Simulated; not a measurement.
## Single-point calculation of Si

The run: single-point calculation of Si (2 atoms in the cell). Method and program: DFT, LDA, plane waves, norm-conserving potentials.

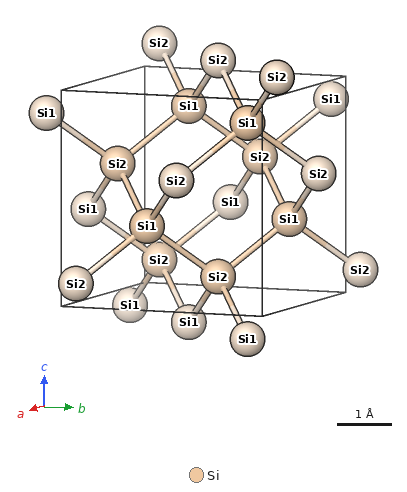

Figure 1. The structure as given in the input (ball-and-stick view of the cell 4 times as large as that of the calculation, set on its symmetry axes, seen slightly off an axis; neighbours outside the cell are drawn fainter; atoms are numbered from 1 in the order of the input). An atom can appear more than once, as a periodic image.

**Outcome**

```csv
quantity,value
outcome,refused by the program
space group (tolerance 0.01 Å),Fd-3m (227)
hardware,"1 thread of Arm Neoverse V1, 112 GiB of memory available, shared host"
```

**What went wrong**

A setting was made wrong on purpose: an unknown element (`crystal.atoms[0].symbol`). The program refused the input: “YAML parse error: error: line 7 column 17: `SIx` is not an element symbol (H … Og, case-exact) --> <input>:7:17 | 5 | - [2.0386233975, 2.0386233975, 0.0] 6 | atoms: 7 | - { symbol: SIx, position: [-0.125, -0.125, -0.125] } | ^ `SIx` is not an element symbol (H … Og, case-exact) 8 | - { symbol: Si, position: [0.125, …”

**The input**
```yaml
crystal:
  lattice:
    - [0.0, 2.0386233975, 2.0386233975]
    - [2.0386233975, 0.0, 2.0386233975]
    - [2.0386233975, 2.0386233975, 0.0]
  atoms:
    - { symbol: SIx, position: [-0.125, -0.125, -0.125] }
    - { symbol: Si, position: [0.125, 0.125, 0.125] }
kpoints:
  mp_grid: { grid: [12, 12, 12] }
scf:
  occupations: { method: fermi_dirac, width: 0.08 }
  max_iter: 100
hamiltonian:
  xc: lda
  pseudopotentials: { kind: nc }
output:
  forces: true
  stress: true
  eigenvalues: true
```

Run as:
```bash
dft run input.yaml --threads 1 --pin off --max-ram 2048MiB --backend cpu --events-out ev --progress --plain --runs-dir out
```

**The program's output**
```
Error: YAML parse error: error: line 7 column 17: `SIx` is not an element symbol (H … Og, case-exact)
 --> <input>:7:17
  |
5 |     - [2.0386233975, 2.0386233975, 0.0]
6 |   atoms:
7 |     - { symbol: SIx, position: [-0.125, -0.125, -0.125] }
  |                 ^ `SIx` is not an element symbol (H … Og, case-exact)
8 |     - { symbol: Si, position: [0.125, 0.125, 0.125] }
9 | kpoints:
  |
```

The run behind this (2 atoms in its input) lasted 0.03 s of wall time on one thread of Arm Neoverse V1. The machine was shared, so the time is rough. The program was a development build.
